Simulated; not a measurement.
# TlRuS3: what a guessed cell relaxes into, part 3 of 3

The task: take a trial cell of TlRuS3 to zero force and stress.

DFT PBE, scalar-relativistic, plane waves, PAW.

## 4. Variant: mp_grid.shift [0.5, 0.5, 0.5]

The input, input.yaml:

```yaml
crystal:
  lattice:
    - [6.7230051456, 0.0, 0.0]
    - [-3.3615025728, 5.8222932458, 0.0]
    - [0.0, 0.0, 5.6891757529]
  atoms:
    - { symbol: Tl, position: [0.3333333333, 0.6666666667, 0.75] }
    - { symbol: Tl, position: [0.6666666667, 0.3333333333, 0.25] }
    - { symbol: Ru, position: [0.0, 0.0, 0.0] }
    - { symbol: Ru, position: [0.0, 0.0, 0.5] }
    - { symbol: S, position: [0.8380585833, 0.6761171666, 0.75] }
    - { symbol: S, position: [0.3238828334, 0.1619414167, 0.75] }
    - { symbol: S, position: [0.8380585833, 0.1619414167, 0.75] }
    - { symbol: S, position: [0.1619414167, 0.3238828334, 0.25] }
    - { symbol: S, position: [0.6761171666, 0.8380585833, 0.25] }
    - { symbol: S, position: [0.1619414167, 0.8380585833, 0.25] }
basis:
  ecutwfc: 420
kpoints:
  mp_grid: { grid: [6, 6, 8], shift: [0.5, 0.5, 0.5] }
hamiltonian:
  xc: pbe
scf:
  occupations: { method: gaussian, width: 0.1 }
output:
  forces: true
  eigenvalues: true
  stress: true
```

The run is started by

```bash
$ dft run input.yaml --threads 1 --pin off --max-ram 2560MiB --backend cpu --events-out ev --progress --plain --runs-dir out
```

The log of the run (excerpt; [...] marks lines left out):

```text
Warning: crystal.symmetry: narrowed to the stabiliser of the k-point mesh — unitary ops 24 → 8; excluded 16 operations that carry a point of the 6×6×8 mesh (shift [0.5, 0.5, 0.5]) off the mesh (the run samples exactly the mesh kpoints.mp_grid names, as under crystal.symmetry.detect: [...]
Warning: RAYON_NUM_THREADS=1 ignored (pool sized by the plan → 1); use --threads N
[...]
Pseudopotentials: kind: paw
Pseudopotential: Tl, paw, valence charge 13, recommended cutoff 420 eV (normal), Tl.paw
Pseudopotential: Ru, paw, valence charge 16, recommended cutoff 420 eV (normal), Ru.paw
[...]
  atom   2  Tl    -0.00223296     0.00128920     0.00000000
  atom   3  Ru     0.00000000     0.00000000     0.00000000
  atom   4  Ru     0.00000000     0.00000000     0.00000000
  atom   5  S     -0.00406465     0.01027440     0.00000000
  atom   6  S     -0.01093021    -0.00161711     0.00000000
  atom   7  S      0.00853753    -0.00492915     0.00000000
  atom   8  S      0.00406465    -0.01027440     0.00000000
[...]
--- Stress (GPa, compression-positive) ---
       -0.046565       0.009268       0.000000
        0.009268      -0.035863      -0.000000
        0.000000      -0.000000       0.046861
  P = ⅓ Tr σ = -0.0119 GPa (-0.119 kbar)
--- Band table (eV; the first three rows and the last of 48) ---
[...]
```

Wall time 30 s (1 thread of Intel Xeon at 2.70GHz, shared host); peak memory 0.75 GiB.

| run | ending | energy change | pressure (GPa) | gap (eV) | force (eV/Å) | cycles | time |
| --- | --- | --- | --- | --- | --- | --- | --- |
| step 3 | converged | 0 | 0.0 | 0.00 | 0.01 | - | 2.4 min |
| variant | converged | +0.1 meV/atom | 0.0 | 0.00 | 0.01 | 7 | 30 s |

Changing the k-point mesh leaves the energy as it was (+0.1 meV/atom).

## 5. Relaxation repeated from the relaxed cell

The input, input.yaml:

```yaml
crystal:
  lattice:
    - [6.7230051456, 0.0, 0.0]
    - [-3.3615025728, 5.8222932458, 0.0]
    - [0.0, 0.0, 5.6891757529]
  atoms:
    - { symbol: Tl, position: [0.3333333333, 0.6666666667, 0.75] }
    - { symbol: Tl, position: [0.6666666667, 0.3333333333, 0.25] }
    - { symbol: Ru, position: [0.0, 0.0, 0.0] }
    - { symbol: Ru, position: [0.0, 0.0, 0.5] }
    - { symbol: S, position: [0.8380585833, 0.6761171666, 0.75] }
    - { symbol: S, position: [0.3238828334, 0.1619414167, 0.75] }
    - { symbol: S, position: [0.8380585833, 0.1619414167, 0.75] }
    - { symbol: S, position: [0.1619414167, 0.3238828334, 0.25] }
    - { symbol: S, position: [0.6761171666, 0.8380585833, 0.25] }
    - { symbol: S, position: [0.1619414167, 0.8380585833, 0.25] }
basis:
  ecutwfc: 420
kpoints:
  mp_grid: { grid: [6, 6, 8] }
hamiltonian:
  xc: pbe
scf:
  occupations: { method: gaussian, width: 0.1 }
output:
  forces: true
  stress: true
  eigenvalues: true
  write_density: true
  write_potential: true
  elf: true
  volumetric_format: npy
relax:
  adjacent_minimum: "off"
  f_tol: 0.01
  max_steps: 80
  cell: { stress_tol: 0.05 }
```

The run is started by

```bash
$ dft run input.yaml --threads 1 --pin off --max-ram 2560MiB --backend cpu --events-out ev --progress --plain --runs-dir out
```

The log of the run:

```text
Warning: RAYON_NUM_THREADS=1 ignored (pool sized by the plan → 1); use --threads N
Engine: dft, x86_64-unknown-linux-gnu
Pseudopotentials: kind: paw
Pseudopotential: Tl, paw, valence charge 13, recommended cutoff 420 eV (normal), Tl.paw
Pseudopotential: Ru, paw, valence charge 16, recommended cutoff 420 eV (normal), Ru.paw
Pseudopotential: S, paw, valence charge 6, recommended cutoff 420 eV (normal), S.paw
Functional definition: PBE
  parameter kappa = 0.804
  parameter beta = 0.06672455060314922
  exchange = pbe_x(kappa = kappa, mu = beta*pi^2/3)
  correlation = pbe_c(beta = beta)
Crystal: 10 atoms, lattice volume = 222.693 Å³
Basis set: ecut = 420 eV, 4363 PW (Γ), exchange–correlation on 90×90×80 points (8 copies of the dense FFT grid, shifted against one another)
Bands: 57, of which v1, the nominal top of the filled ones, is band 47 counted from 1 (46 counted from 0)
Symmetry: 24 space group operations
Space group: P63/mmc (ITA 194), of the structure as read, at distance tolerance 6.1e-5 Å
k-points: 35 of 288
Non-local potential: Tl, projectors of the file, l = 0: 2, l = 1: 2, l = 2: 2, l = 3: 1
Non-local potential: Ru, projectors of the file, l = 0: 3, l = 1: 2, l = 2: 2, l = 3: 1
Non-local potential: S, projectors of the file, l = 0: 2, l = 1: 2, l = 2: 2
PAW form: soft (Blöchl's): semilocal exchange-correlation on the pseudo side does not see the compensation charge
PAW one-centre angular grid: Tl, 590 points (default); XC on 64 Gauss nodes
PAW one-centre angular grid: Ru, 590 points (default); XC on 64 Gauss nodes
PAW one-centre angular grid: S, 110 points (default); XC on 64 Gauss nodes
Initial density: superposition of atomic densities (neutral atoms: chi_scale 0, normalization atom), corrected by the library's trained network
Initial wavefunctions: pseudopotential atomic-orbital guess
Functional: x = pbe(κ = 0.804, μ = 0.2195149727645171), c = pbe(β = 0.06672455060314922)
SCF iter   1: F=—  HF=-40059.558452 eV  |F-HF|=—  |Δ(HF+E_count)|=         —  Δρ=6.69e-3  dr2=9.80e-2  ethr=1.77e-3  ⟨swp⟩=6.9  Hψ=7410  notcnv=0  defer=3
preconditioner: auto → Kerker (q_TF=auto, 2.363 Å⁻¹)  [metal: Δε(μ)=0.020 eV  Ē_g=8.664 eV  σ=0.100 eV  W_gap=0.11  n_scr=46 (ndim 8)  ℏωp=22.0 eV  f_vac=0.002  D(μ)=9.27/eV (n_scr^D=70)]
SCF iter   2: F=—  HF=-40059.551188 eV  |F-HF|=—  |Δ(HF+E_count)|=   7.26e-3  Δρ=3.00e-3  dr2=1.89e-2  ethr=1.04e-4  ⟨swp⟩=1.0  Hψ=2310  notcnv=0  defer=5
SCF iter   3: F=—  HF=-40059.549955 eV  |F-HF|=—  |Δ(HF+E_count)|=   1.23e-3  Δρ=4.20e-4  dr2=3.39e-4  ethr=2.01e-5  ⟨swp⟩=2.2  Hψ=3151  notcnv=0  defer=5
SCF iter   4: F=—  HF=-40059.550017 eV  |F-HF|=—  |Δ(HF+E_count)|=   6.28e-5  Δρ=8.80e-5  dr2=2.10e-5  ethr=3.61e-7  ⟨swp⟩=2.0  Hψ=3335  notcnv=0  defer=5
SCF iter   5: F=—  HF=-40059.550167 eV  |F-HF|=—  |Δ(HF+E_count)|=   1.50e-4  Δρ=3.06e-5  dr2=4.57e-6  ethr=2.24e-8  ⟨swp⟩=2.4  Hψ=2960  notcnv=0  defer=5
SCF iter   6: F=—  HF=-40059.550168 eV  |F-HF|=—  |Δ(HF+E_count)|=   7.64e-7  Δρ=1.07e-5  dr2=7.10e-7  ethr=4.86e-9  ⟨swp⟩=2.0  Hψ=2693  notcnv=0  defer=5
SCF iter   7: F=-40059.550168 eV  HF=-40059.550168 eV  |F-HF|=1.82e-10  |Δ(HF+E_count)|=   1.30e-7  Δρ=2.91e-6  dr2=3.77e-8  ethr=1.06e-10  ⟨swp⟩=10.7  Hψ=14018  notcnv=0
SCF 1 converged in 7 iterations: F = -40059.550168 eV  dr2 = 3.77e-8
relax step   1: F+E_penalty+E_count = -40059.55016782 eV  Δ(F+E_penalty+E_count) = +0.000e0 eV  max|allowed force component| = 5.157e-3 eV/Å  Δτ_max = 0.0000 Å  P = -0.009 GPa  Ω = 222.693 Å³  (7 SCF iters, dr2 threshold 1.00e-7 eV, accepted)
Initial density: handed on by an earlier stage of this run
Initial wavefunctions: pseudopotential atomic-orbital guess (no wavefunctions were taken with the density)
iter 1 solved again at ethr=3.14e-7 eV; its pass at ethr=3.10e-3 eV (dr2=2.95e-4 eV) is discarded
SCF iter   1: F=—  HF=-40059.550018 eV  |F-HF|=—  |Δ(HF+E_count)|=         —  Δρ=3.18e-6  dr2=3.43e-8  ethr=3.14e-7  ⟨swp⟩=3.1  Hψ=12947  notcnv=0
eigensolver tolerance schedule: the retry pair's looser diagonalisation over-reported the residual by 8589.45 of it (diagonalisation noise at 6.62 of the residual, at the tolerance the schedule requests for it); recorded, not acted on — ethr = c·dr2/N_el stays at c = 1.0e-1
preconditioner: auto → Kerker (q_TF=auto, 2.363 Å⁻¹)  [metal: Δε(μ)=0.016 eV  Ē_g=8.655 eV  σ=0.100 eV  W_gap=0.09  n_scr=46 (ndim 8)  ℏωp=22.0 eV  f_vac=0.001  D(μ)=9.79/eV (n_scr^D=70)]
SCF iter   2: F=—  HF=-40059.550168 eV  |F-HF|=—  |Δ(HF+E_count)|=   1.50e-4  Δρ=2.11e-6  dr2=2.18e-8  ethr=3.65e-11  ⟨swp⟩=2.9  Hψ=4413  notcnv=0
SCF iter   3: F=—  HF=-40059.550168 eV  |F-HF|=—  |Δ(HF+E_count)|=   8.72e-9  Δρ=9.85e-7  dr2=3.79e-9  ethr=2.32e-11  ⟨swp⟩=2.0  Hψ=2757  notcnv=0
SCF iter   4: F=—  HF=-40059.550168 eV  |F-HF|=—  |Δ(HF+E_count)|=   1.22e-9  Δρ=7.25e-7  dr2=8.75e-10  ethr=4.03e-12  ⟨swp⟩=2.0  Hψ=2813  notcnv=0
iter 5 did not close the SCF: its close was put off for the readings that it lacked (scf_convergence_deferred on its scf_iter line)
SCF iter   5: F=-40059.550168 eV  HF=-40059.550168 eV  |F-HF|=7.28e-12  |Δ(HF+E_count)|=  2.18e-11  Δρ=1.92e-7  dr2=7.58e-11  ethr=1.00e-12  ⟨swp⟩=2.5  Hψ=3094  notcnv=0
SCF iter   6: F=-40059.550168 eV  HF=-40059.550168 eV  |F-HF|=7.28e-12  |Δ(HF+E_count)|=  7.28e-12  Δρ=2.71e-8  dr2=1.97e-12  ethr=1.00e-12  ⟨swp⟩=4.1  Hψ=8950  notcnv=0
SCF 2 converged in 6 iterations: F = -40059.550168 eV  dr2 = 1.97e-12
relax step   2: F+E_penalty+E_count = -40059.55016784 eV  Δ(F+E_penalty+E_count) = -1.906e-8 eV  max|allowed force component| = 5.153e-3 eV/Å  Δτ_max = 0.0000 Å  P = -0.009 GPa  Ω = 222.693 Å³  stress off target by 2.61e-2 GPa  SCF on the basis re-selected at this cell (its energy is not comparable with the rows above)  (6 SCF iters)
basis re-selected at this cell: Δ(F+E_penalty+E_count) = -1.906e-8 eV, ΔP = +0.000 GPa vs the last step (what re-selecting the basis moved, of the pressure what is left beyond the Pulay correction that the steps carried, after the strain that the cell walked since its last selection, with what the two solves' SCF thresholds leave and, on support functions, any second-order correction that the steps lacked; it is no measure of the basis error at this ecutwfc). This SCF's stress stands 2.61e-2 GPa from its target on what of the cell is left free (relax.cell.stress_tol is 5.00e-2 GPa) and its largest allowed force component is 5.15e-3 eV/Å (relax.f_tol is 1.00e-2 eV/Å): within both
SCF converged after 6 iterations
Free energy (F): -40059.550168 eV
Harris-Foulkes:  -40059.550168 eV  (|F-HF|=7.28e-12)
Internal energy: -40059.501202 eV  (E = F + TS)
E sigma→0 (E₀):  -40059.525685 eV
Entropy (-TS):   -0.048965 eV (-4.897 meV/atom)
Fermi energy:    7.861113 eV
--- Per-component energies (eV) ---
  E_band       = -563.210884
  E_kinetic    = 2323.886244
  E_local      = -8373.911329  (includes V_loc(G=0)·N_el)
  E_nonlocal   = 1492.936845
  E_hartree    = 3143.106574
  E_xc         = -1420.448588
  E_vxc        = -1280.275380  (∫ρ·V_xc dr)
  E_paw        = -30847.501349  (= ΣΔE_a)
  E_vpaw       = -1012.060226  (= ΣTr[D̂ρ^β])
  E_aug_tail   = -0.000289  (compensation charges beyond the density's cutoff)
  E_ewald      = -6377.569311
  E_smearing   = -0.048965  (= −TS)
  E_closure    = 0.000000  (closes the sum)
  Σ components = -40059.550168   (vs F -40059.550168, Δ=0.00e0)
--- Forces (eV/Å), atoms counted from 1 ---
  atom   1  Tl    -0.00000000     0.00000000     0.00000000
  atom   2  Tl    -0.00000000     0.00000000     0.00000000
  atom   3  Ru     0.00000000    -0.00000000    -0.00000000
  atom   4  Ru     0.00000000    -0.00000000     0.00000000
  atom   5  S      0.00000000     0.00515310     0.00000000
  atom   6  S     -0.00446272    -0.00257655     0.00000000
  atom   7  S      0.00446272    -0.00257655     0.00000000
  atom   8  S      0.00000000    -0.00515310     0.00000000
  atom   9  S      0.00446272     0.00257655     0.00000000
  atom  10  S     -0.00446272     0.00257655     0.00000000
  max |Σ_I F_I| component: 2.26e-17 eV/Å
--- Stress (GPa, compression-positive) ---
        0.000292       0.000000       0.000000
        0.000000       0.000292       0.000000
       -0.000000       0.000000      -0.026120
  P = ⅓ Tr σ = -0.0085 GPa (-0.085 kbar)
--- Band table (eV; the first three rows and the last of 35) ---
  k-point 0: bands = ["-65.3904", "-65.3604", "-35.7241", "-35.3865", "-35.2945", "-35.2945", "-35.2537", "-35.2537", "-5.7356", "-4.2239", "-4.2239", "-4.2102", "-4.1055", "-4.1055", "-2.6307", "-2.6307", "-2.6240", "-2.6060", "-2.6060", "-2.5531", "-2.5531", "-2.5247", "-2.4777", "-2.4777", "1.3645", "2.5569", "2.5569", "2.5754", "2.9569", "3.7759", "3.7759", "4.0793", "4.6986", "4.7292", "4.7292", "5.0869", "5.0869", "5.1903", "5.1903", "5.5565", "6.5577", "6.5577", "6.8746", "7.0954", "7.2575", "7.2575", "7.3414", "7.3414", "8.0621", "8.3497", "10.0381", "10.0381", "11.0698", "11.7349", "11.7349", "12.2776", "13.7592"]
  k-point 1: bands = ["-65.3892", "-65.3615", "-35.7115", "-35.3996", "-35.2930", "-35.2930", "-35.2553", "-35.2553", "-5.6855", "-4.2768", "-4.2191", "-4.2191", "-4.1100", "-4.1100", "-2.6268", "-2.6268", "-2.6226", "-2.6032", "-2.6032", "-2.5509", "-2.5509", "-2.5378", "-2.4797", "-2.4797", "1.4532", "2.5207", "2.6158", "2.6158", "3.1852", "3.7158", "3.7158", "4.0457", "4.4222", "4.4222", "4.5295", "4.9227", "4.9227", "5.3165", "5.5560", "5.5560", "6.6384", "6.6384", "6.9115", "7.3635", "7.3682", "7.3682", "7.3704", "7.3704", "8.0054", "8.2294", "10.0419", "10.0419", "11.3074", "11.6887", "11.6887", "12.0249", "13.8453"]
  k-point 2: bands = ["-65.3860", "-65.3648", "-35.6755", "-35.4368", "-35.2886", "-35.2886", "-35.2597", "-35.2597", "-5.5401", "-4.4636", "-4.2057", "-4.2057", "-4.1226", "-4.1226", "-2.6189", "-2.6170", "-2.6170", "-2.5975", "-2.5975", "-2.5654", "-2.5432", "-2.5432", "-2.4860", "-2.4860", "1.7134", "2.5507", "2.7867", "2.7867", "3.5184", "3.5839", "3.5839", "3.8614", "4.0575", "4.0575", "4.2207", "4.5363", "4.5363", "5.0167", "6.0890", "6.0890", "6.8406", "6.8406", "7.0193", "7.4352", "7.4352", "7.5405", "7.5405", "7.7098", "7.8506", "7.9315", "10.1190", "10.1190", "11.5265", "11.5265", "11.7016", "11.9056", "13.5431"]
  k-point 34: bands = ["-65.3754", "-65.3754", "-35.5570", "-35.5570", "-35.2742", "-35.2742", "-35.2742", "-35.2742", "-4.7764", "-4.7764", "-4.4138", "-4.4138", "-4.1564", "-4.1564", "-2.6263", "-2.6263", "-2.6154", "-2.6154", "-2.5870", "-2.5870", "-2.5787", "-2.5787", "-2.5550", "-2.5550", "1.9523", "1.9523", "3.1534", "3.1534", "3.6079", "3.6079", "3.6816", "3.6816", "3.9602", "3.9602", "4.4893", "4.4893", "5.1512", "5.1512", "6.3654", "6.3654", "6.4116", "6.4116", "6.7603", "6.7603", "7.9691", "7.9691", "8.1190", "8.1190", "8.1478", "8.1478", "9.6918", "9.6918", "10.7090", "10.7090", "11.7579", "11.7579", "12.0145"]
--- Relaxed structure (1 steps of the walk, 1 accepted, 1 SCFs on fresh bases) ---
  F+E_penalty+E_count = -40059.55016784 eV   max|allowed force component| = 5.153e-3 eV/Å   (the final SCF, on the basis selected at the relaxed cell)
  cell:  # Å, volume = 222.6932 Å³
    - [6.72300514556357, 0.0, 0.0]
    - [-3.361502572781785, 5.822293245831549, 0.0]
    - [0.0, 0.0, 5.6891757529]
  atoms:
    - { symbol: Tl, position: [0.33333333333333337, 0.6666666666666669, 0.75] }
    - { symbol: Tl, position: [0.6666666666666667, 0.33333333333333337, 0.25] }
    - { symbol: Ru, position: [0.0, 0.0, 0.0] }
    - { symbol: Ru, position: [0.0, 0.0, 0.5] }
    - { symbol: S, position: [0.8380585833000002, 0.6761171666000001, 0.75] }
    - { symbol: S, position: [0.32388283340000007, 0.16194141670000003, 0.75] }
    - { symbol: S, position: [0.8380585833000002, 0.16194141670000003, 0.75] }
    - { symbol: S, position: [0.16194141670000003, 0.32388283340000007, 0.25] }
    - { symbol: S, position: [0.6761171666000001, 0.8380585833000002, 0.25] }
    - { symbol: S, position: [0.1619414167, 0.8380585833000002, 0.25] }
```

Run time: 65 s. Hardware: 1 thread of Intel Xeon at 2.70GHz, shared host; peak memory 0.69 GiB.

Step by step:

```csv
step,E - E(step 1) (eV/cell),largest force component (eV/Å),pressure (GPa),volume (Å³)
1,0.0000,0.0052,-0.01,222.69
2,0.0000,0.0052,-0.01,222.69
```

Step 1 is the start. Step 2 repeats the geometry before it on a plane-wave basis chosen anew for that cell, so its energy need not be comparable with the rows above.

|  | before | after | change |
| --- | --- | --- | --- |
| a (Å) | 6.723 | 6.723 | 0.0 % |
| b (Å) | 6.723 | 6.723 | 0.0 % |
| c (Å) | 5.689 | 5.689 | 0.0 % |
| volume (Å³/atom) | 22.27 | 22.27 | 0.0 % |
| shortest distance (Å) | 2.362 | 2.362 | 0.0 % |
| space group (0.01 Å) | P6_3/mmc | P6_3/mmc | same |

Forces and stress were held to the start's 24 operations: a distortion of lower symmetry was not tested.

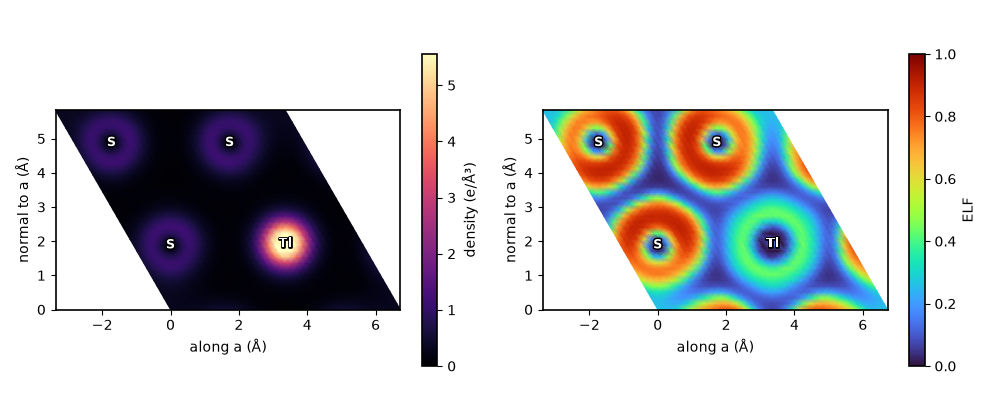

Density (left) and ELF (right) in a lattice plane of the grid's cell (edges 6.72 and 6.72 Å, at 0.250 of the third edge), which holds Tl and S. Only atoms in the plane are labelled; the density scale stops at 5.56 e/Å³. Both are smooth fields of the valence electrons: close to the nuclei they are not physical.

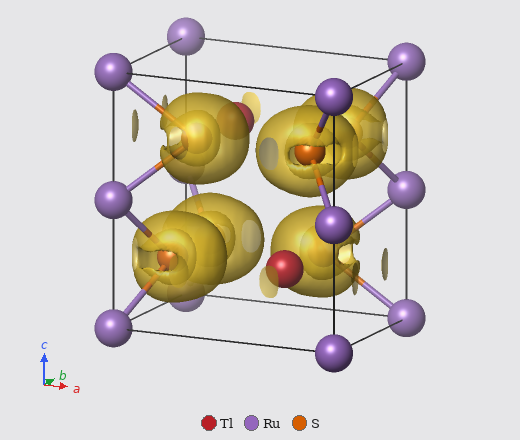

Surface of ELF = 0.78, drawn in one cell.

Outside the cores ELF peaks at 0.91 beside S, off the lines to its neighbours, 0.8 Å from S; 0.84 on the S–Ru line, 0.8 Å from S.

## 6. Outcome

This closing draws on all 3 parts. Changes of volume or cell count from the first structure of part 1.

```
                              quantity                                                                       value
symmetry at the end (tolerance 0.05 Å)                                              space group P6_3/mmc (No. 194)
                     conventional cell  a = 6.723 Å, b = 6.723 Å, c = 5.689 Å, α = 90.00°, β = 90.00°, γ = 120.00°
                                volume                                                               22.27 Å³/atom
              energy over the elements                                                               -0.15 eV/atom
                       gap on the mesh                                                                none (metal)
```

In words: The space group P6_3/mmc (No. 194) is kept, and the volume per atom grows by 7.3 % from the first guess. It lies below the elements, which doesn't yet make it stable: competing phases were not computed in this session. No finished test with a distortion of lower symmetry is shown, so the end may be a saddle point. The runs treat Tl without spin-orbit coupling. Other magnetic orders were not searched.
